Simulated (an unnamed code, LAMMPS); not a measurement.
# An extra electron or hole in amorphous ZrO2 (84 atoms), part 4 of 5

Aim: add and remove one electron in amorphous ZrO2 (84 atoms), with atoms held and relaxed, and read trapping energy and localisation.

unnamed code; Kohn-Sham DFT, PBE, PAW (set soft_2), plane waves.

The cell: 28 Zr and 56 O. The quench rate of 50 K/ps is orders of magnitude faster than experiment. The starting topology of bonds comes from the classical model. The Brillouin zone is sampled at Γ only, in a cell whose shortest periodic width is 10 Å.

So far. Step 7 (An extra electron, levels at the relaxed geometry): The distance from Zr21 to O61 changes most, from 2.22 Å in the neutral cell to 2.28 Å. Step 8 (Neutral at the geometry of the electron): Neutral at the geometry of the electron: the energy stands 0.627 eV above that of the reference.

## (9) An extra hole, atoms held

The electron count changes by one with the atoms held: a vertical process, on a uniform background, with spin and a narrow Fermi–Dirac smearing. Its energy against the neutral cell hangs on the program's zero of potential.

input.yaml reads:

```yaml
crystal:
  lattice:
    - [10.3283, 0.0, 0.0]
    - [0.0, 10.3283, 0.0]
    - [0.0, 0.0, 10.3283]
  atoms:
    [... the 84 atom lines of step 4 ...]
total_charge: 1
kpoints:
  mp_grid: { grid: [1, 1, 1] }
hamiltonian:
  xc: pbe
scf:
  occupations: { method: fermi_dirac, width: 0.01 }
  lower_state_search: "off"
output:
  forces: true
  stress: true
  populations: true
  dos:
    method: { smearing: { sigma: 0.08 } }
    de: 0.1
    projected: { site_lists: { O: [O], Zr: [Zr] } }
  eigenvalues: true
  write_density: true
  write_potential: true
  volumetric_format: npy
magnetization:
  spin_polarized: true
  initial_magnetization: 1
```

On the command line:

```console
> dft run input.yaml --threads 4 --pin off --max-ram 8192MiB --backend cpu --events-out ev --progress --plain --runs-dir out
```

Numbers of over 12 decimals in the logs are rounded to 6 here.

The program printed:

```text
[...]
Crystal: 84 atoms, lattice volume = 1101.759 Å³
Basis set: ecut = 420 eV, 21559 PW (Γ), exchange–correlation on 144×144×144 points (8 copies of the dense FFT grid, shifted against one another)
Bands: 420, of which v1, the nominal top of the filled ones, is band 336 counted from 1 (335 counted from 0)
Symmetry: 1 space group operations
[...]
k-points: 1
[...]
Starting moments: Σ|m| = 1 μB on 84 of 84 sites
[...]
SCF iter   1: F=—  HF=-149074.904854 eV  |F-HF|=—  |Δ(HF+E_count)|=         —  Δρ=2.85e-2 (↑2.75e-2 ↓2.85e-2)  dr2=4.00e1  dr2_m=1.09e-1  M=1.000 μB ∫|m|=1.057 μB  β_m=1.00  ethr=3.10e-3  ⟨swp⟩=4.0  Hψ=2988  notcnv=0  defer=52
[...]
SCF iter   2: F=—  HF=-149070.248035 eV  |F-HF|=—  |Δ(HF+E_count)|=         —  Δρ=2.02e-2 (↑1.95e-2 ↓2.02e-2)  dr2=1.83e1  dr2_m=8.00e-2  M=0.900 μB ∫|m|=1.066 μB  β_m=0.30  ethr=3.10e-3  ⟨swp⟩=3.0  Hψ=1342  notcnv=0  defer=148
[...]
SCF iter  11: F=—  HF=-149067.913163 eV  |F-HF|=—  |Δ(HF+E_count)|=   2.01e-3  Δρ=6.66e-4 (↑4.94e-4 ↓6.66e-4)  dr2=7.35e-3  dr2_m=1.73e-3  M=0.996 μB ∫|m|=1.172 μB  β_m=0.30  ethr=1.54e-5  ⟨swp⟩=3.5  Hψ=1024  notcnv=0  defer=148
[...]
SCF iter  13: F=—  HF=-149067.917472 eV  |F-HF|=—  |Δ(HF+E_count)|=   2.38e-3  Δρ=4.34e-4 (↑2.69e-4 ↓4.34e-4)  dr2=5.55e-3  dr2_m=4.74e-4  M=0.997 μB ∫|m|=1.182 μB  β_m=0.51  ethr=6.04e-7  ⟨swp⟩=2.0  Hψ=1080  notcnv=0  defer=148
[...]
SCF iter  27: F=-149067.922051 eV  HF=-149067.922051 eV  |F-HF|=9.92e-9  |Δ(HF+E_count)|=  4.95e-10  Δρ=7.91e-7 (↑2.11e-7 ↓7.91e-7)  dr2=1.35e-8  dr2_m=1.31e-9  M=0.998 μB ∫|m|=1.193 μB  β_m=0.33  ethr=2.11e-12  ⟨swp⟩=5.0  Hψ=3666  notcnv=0
SCF iter  28: F=-149067.922051 eV  HF=-149067.922051 eV  |F-HF|=1.63e-9  |Δ(HF+E_count)|=  3.20e-10  Δρ=3.44e-7 (↑1.14e-7 ↓3.44e-7)  dr2=2.81e-9  dr2_m=2.34e-10  M=0.998 μB ∫|m|=1.193 μB  ethr=2.01e-12  ⟨swp⟩=5.0  Hψ=3381  notcnv=0
SCF 1 converged in 28 iterations: F = -149067.922051 eV  dr2 = 2.81e-9
[...]
SCF converged after 28 iterations
Magnetization: 0.9978 μB (335.9989 up, 335.0011 down)
Absolute magnetization: 1.1942 μB (∫|ρ↑−ρ↓|, with the PAW one-centre terms)
[...]
Per-site moments (μB) at R_I (Å): [(-0.0011027, 0.835564), (-0.000557127, 0.866095), (-0.000540487, 0.840060), (-0.00263581, 0.825453), (0.000151916, 0.848535), [...]
Free energy (F): -149067.922051 eV
[...]
Internal energy: -149067.916478 eV  (E = F + TS)
E sigma→0 (E₀):  -149067.919265 eV
Entropy (-TS):   -0.005573 eV (-0.066 meV/atom)
Fermi energy:    8.682098 eV
[...]
Σ components = -149067.922051   (vs F -149067.922051, Δ=0.00e0)
--- Forces (eV/Å), atoms counted from 1 ---
  atom   1  Zr     0.10646431    -0.10695892     0.29347055
  atom   2  Zr    -0.03018920     0.04628563     0.12606635
  atom   3  Zr    -0.07315267     0.05390287     0.03985450
  atom   4  Zr    -0.13913855     0.21280844     0.01438472
[...]
atom  84  O     -0.04595193     0.03060376    -0.03393737
  max |Σ_I F_I| component: 2.07e-5 eV/Å
--- Stress (GPa, compression-positive) ---
       -4.273317      -1.112576       0.162285
       -1.112576      -1.670678      -0.395423
        0.162285      -0.395423      -1.033303
  P = ⅓ Tr σ = -2.3258 GPa (-23.258 kbar)
--- Band table (eV) ---
[...]
--- Löwdin populations: 84 sites ---
  site symbol       q [e]    m [muB]
     0     Zr     10.5041    -0.0050
     1     Zr     10.5205    -0.0023
     2     Zr     10.5507    -0.0048
[...]
83      O      6.6763     0.0002
  spilling = 0.004295 (of n_electrons = 671.000000)
```

Wall time 48 s (4 threads of Intel Xeon 6975P-C (Granite Rapids), shared host); peak memory 2.6 GiB; 3 min of CPU time.

An extra hole, atoms held: the energy stands 8.74 eV below that of the reference, with a moment of 1.00 μB.

The levels nearest the highest filled one (over half full), pooled over k-points and spins:

```csv
level less the highest filled one (eV),occupation
-0.0421,0.999
-0.0317,0.998
-0.0151,0.988
0,0.946
0.0546,0.07
3.77,0
3.77,0
3.89,0
```

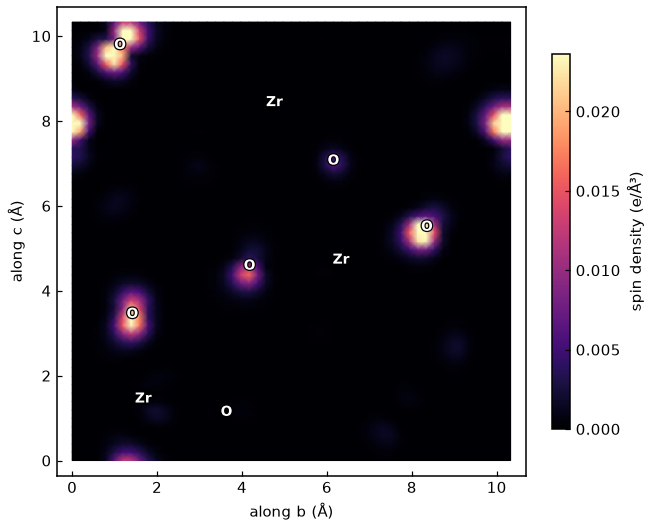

Spin density in the bc plane at fractional x = 0.486, with atoms of Zr and O within 0.2 Å of it.

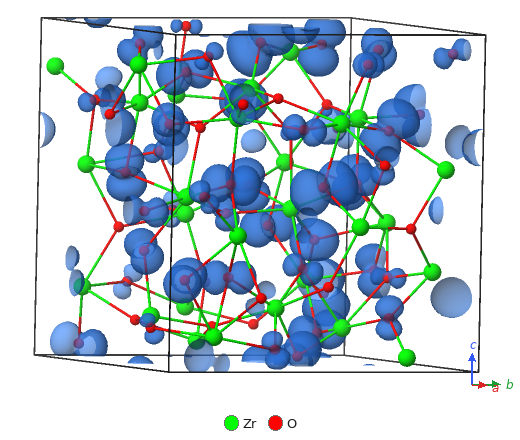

Surface of spin density = 0.0048 e/Å³, which holds about 70 % of the integral of its size. Bonds to atoms that aren't drawn are left out.

## (10) An extra hole, atoms relaxed

The atoms now respond to the charge; the energy gained comes from screening by the atoms, from trapping if the charge localises, and from any strain left in the reference.

input.yaml, the sections that differ from step 9:

```yaml
output:
  forces: true
relax:
  f_tol: 0.05
  max_steps: 90
# crystal, total_charge, kpoints, hamiltonian, scf, magnetization: as in step 9
```

The program printed:

```text
[...]
Crystal: 84 atoms, lattice volume = 1101.759 Å³
Basis set: ecut = 420 eV, 21559 PW (Γ), exchange–correlation on 144×144×144 points (8 copies of the dense FFT grid, shifted against one another)
Bands: 420, of which v1, the nominal top of the filled ones, is band 336 counted from 1 (335 counted from 0)
Symmetry: 1 space group operations
[...]
k-points: 1
[...]
Starting moments: Σ|m| = 1 μB on 84 of 84 sites
[...]
SCF iter   1: F=—  HF=-149074.904854 eV  |F-HF|=—  |Δ(HF+E_count)|=         —  Δρ=2.85e-2 (↑2.75e-2 ↓2.85e-2)  dr2=4.00e1  dr2_m=1.09e-1  M=1.000 μB ∫|m|=1.057 μB  β_m=1.00  ethr=3.10e-3  ⟨swp⟩=4.0  Hψ=2988  notcnv=0  defer=52
[...]
SCF iter   2: F=—  HF=-149070.248040 eV  |F-HF|=—  |Δ(HF+E_count)|=         —  Δρ=2.02e-2 (↑1.95e-2 ↓2.02e-2)  dr2=1.83e1  dr2_m=8.00e-2  M=0.900 μB ∫|m|=1.066 μB  β_m=0.30  ethr=3.10e-3  ⟨swp⟩=3.0  Hψ=1342  notcnv=0  defer=148
[...]
SCF iter  11: F=—  HF=-149067.913155 eV  |F-HF|=—  |Δ(HF+E_count)|=   2.02e-3  Δρ=6.66e-4 (↑4.94e-4 ↓6.66e-4)  dr2=7.35e-3  dr2_m=1.73e-3  M=0.996 μB ∫|m|=1.172 μB  β_m=0.30  ethr=1.54e-5  ⟨swp⟩=3.5  Hψ=1024  notcnv=0  defer=148
[...]
SCF iter  13: F=—  HF=-149067.919646 eV  |F-HF|=—  |Δ(HF+E_count)|=   2.39e-3  Δρ=4.32e-4 (↑2.69e-4 ↓4.32e-4)  dr2=5.52e-3  dr2_m=4.73e-4  M=0.997 μB ∫|m|=1.182 μB  β_m=0.47  ethr=6.03e-7  ⟨swp⟩=2.0  Hψ=1080  notcnv=0  defer=148
[...]
SCF iter  21: F=-149067.922048 eV  HF=-149067.922051 eV  |F-HF|=2.21e-6  |Δ(HF+E_count)|=   2.45e-6  Δρ=1.50e-5 (↑3.80e-6 ↓1.50e-5)  dr2=3.74e-6  dr2_m=6.37e-7  M=0.998 μB ∫|m|=1.193 μB  β_m=0.41  ethr=1.34e-9  ⟨swp⟩=1.0  Hψ=1826  notcnv=0
SCF iter  22: F=-149067.922051 eV  HF=-149067.922051 eV  |F-HF|=8.61e-8  |Δ(HF+E_count)|=   3.70e-7  Δρ=2.51e-6 (↑2.51e-6 ↓2.46e-6)  dr2=1.90e-7  dr2_m=3.13e-8  M=0.998 μB ∫|m|=1.193 μB  ethr=5.57e-10  ⟨swp⟩=1.0  Hψ=1694  notcnv=0
SCF 1 converged in 22 iterations: F = -149067.922051 eV  dr2 = 1.90e-7
[...]
relax step   1: F+E_penalty+E_count = -149067.92205098 eV  Δ(F+E_penalty+E_count) = +0.000e0 eV  max|allowed force component| = 4.203e-1 eV/Å  Δτ_max = 0.0000 Å  (22 SCF iters, dr2 threshold 6.25e-5 eV, accepted)
[... from here on, the SCF cycles and remarks between the steps are left out ...]
relax step   2: F+E_penalty+E_count = -149067.96330966 eV  Δ(F+E_penalty+E_count) = -4.126e-2 eV  max|allowed force component| = 1.853e-1 eV/Å  Δτ_max = 0.0369 Å  (11 SCF iters, dr2 threshold 1.10e-5 eV, accepted)
relax step   3: F+E_penalty+E_count = -149067.98130089 eV  Δ(F+E_penalty+E_count) = -1.799e-2 eV  max|allowed force component| = 1.249e-1 eV/Å  Δτ_max = 0.0085 Å  (14 SCF iters, accepted)
relax step   4: F+E_penalty+E_count = -149067.94193204 eV  Δ(F+E_penalty+E_count) = +3.937e-2 eV  max|allowed force component| = 3.156e-1 eV/Å  Δτ_max = 0.2000 Å  (14 SCF iters, dr2 threshold 3.03e-6 eV, rejected (line search))
relax step   5: F+E_penalty+E_count = -149068.00455699 eV  Δ(F+E_penalty+E_count) = -2.326e-2 eV  max|allowed force component| = 9.684e-2 eV/Å  Δτ_max = 0.0819 Å  (14 SCF iters, accepted)
relax step   6: F+E_penalty+E_count = -149068.01618298 eV  Δ(F+E_penalty+E_count) = -1.163e-2 eV  max|allowed force component| = 1.543e-1 eV/Å  Δτ_max = 0.0290 Å  (12 SCF iters, dr2 threshold 4.26e-6 eV, accepted)
relax step   7: F+E_penalty+E_count = -149067.99230669 eV  Δ(F+E_penalty+E_count) = +2.388e-2 eV  max|allowed force component| = 4.161e-1 eV/Å  Δτ_max = 0.1075 Å  (9 SCF iters, dr2 threshold 1.43e-5 eV, rejected (line search))
relax step   8: F+E_penalty+E_count = -149068.03515424 eV  Δ(F+E_penalty+E_count) = -1.897e-2 eV  max|allowed force component| = 1.173e-1 eV/Å  Δτ_max = 0.0266 Å  (15 SCF iters, accepted)
relax step   9: F+E_penalty+E_count = -149068.02305974 eV  Δ(F+E_penalty+E_count) = +1.209e-2 eV  max|allowed force component| = 2.808e-1 eV/Å  Δτ_max = 0.0734 Å  (9 SCF iters, dr2 threshold 7.94e-6 eV, rejected (line search))
relax step  10: F+E_penalty+E_count = -149068.04373984 eV  Δ(F+E_penalty+E_count) = -8.586e-3 eV  max|allowed force component| = 8.698e-2 eV/Å  Δτ_max = 0.0367 Å  (12 SCF iters, accepted)
relax step  11: F+E_penalty+E_count = -149068.04740901 eV  Δ(F+E_penalty+E_count) = -3.669e-3 eV  max|allowed force component| = 6.251e-2 eV/Å  Δτ_max = 0.0199 Å  (7 SCF iters, dr2 threshold 4.16e-6 eV, accepted)
relax step  12: F+E_penalty+E_count = -149068.04319710 eV  Δ(F+E_penalty+E_count) = +4.212e-3 eV  max|allowed force component| = 1.001e-1 eV/Å  Δτ_max = 0.0563 Å  (10 SCF iters, rejected (line search))
relax step  13: F+E_penalty+E_count = -149068.04993646 eV  Δ(F+E_penalty+E_count) = -2.527e-3 eV  max|allowed force component| = 1.849e-2 eV/Å  Δτ_max = 0.0196 Å  (10 SCF iters, accepted)
SCF converged after 10 iterations
Magnetization: 1.0000 μB (336.0000 up, 335.0000 down)
Absolute magnetization: 1.1626 μB (∫|ρ↑−ρ↓|, with the PAW one-centre terms)
[...]
Per-site moments (μB) at R_I (Å): [(5.394383883306065e-5, 0.836601), (0.000148646, 0.868012), (0.00215472, 0.841862), (-0.00528722, 0.827855), (-4.3967416034269644e-5, 0.846084), [...]
Free energy (F): -149068.049936 eV
[...]
Internal energy: -149068.049936 eV  (E = F + TS)
E sigma→0 (E₀):  -149068.049936 eV
Entropy (-TS):   -0.000001 eV (-0.000 meV/atom)
Fermi energy:    8.864618 eV
[...]
Σ components = -149068.049936   (vs F -149068.049936, Δ=0.00e0)
--- Forces (eV/Å), atoms counted from 1 ---
  atom   1  Zr    -0.00945226     0.00327090    -0.01413202
  atom   2  Zr     0.00123091    -0.01188837    -0.00213253
  atom   3  Zr    -0.00707530    -0.00058993     0.00135641
  atom   4  Zr     0.01277878     0.00549839    -0.00102250
[...]
atom  84  O      0.00285475     0.00024464    -0.00002933
  max |Σ_I F_I| component: 1.98e-5 eV/Å
--- Relaxed structure (13 steps of the walk, 9 accepted, 0 SCFs on fresh bases) ---
  F+E_penalty+E_count = -149068.04993646 eV   max|allowed force component| = 1.849e-2 eV/Å
  atoms:
    - { symbol: Zr, position: [0.826380, 0.619334, 0.726022] }
    - { symbol: Zr, position: [0.803569, 0.292640, 0.740518] }
    - { symbol: Zr, position: [0.400115, 0.152417, 0.768676] }
    - { symbol: Zr, position: [0.229222, 0.711523, 0.908813] }
[...]
- { symbol: O, position: [0.500531, 0.346131, 0.115210] }
```

Run time: 3.8 min. Hardware: 4 threads; peak memory 2.6 GiB.

The relaxation converged after 13 steps, 0.128 eV below its start, with a largest force component of 0.018 eV/Å.

An extra hole, atoms relaxed: the energy stands 8.87 eV below that of the reference, with a moment of 1.00 μB.

(Part 4 of 5 ends here.)

[Logs are printed without paths, hosts, clocks, repeated set-up lines and the standing remarks that a program may print on its own settings, such as how far it seeks lower states.]

[Hosts, paths, dates, database ids (printed as entryN), source tags and the programs' standing remarks are cut or masked in the printed files.]
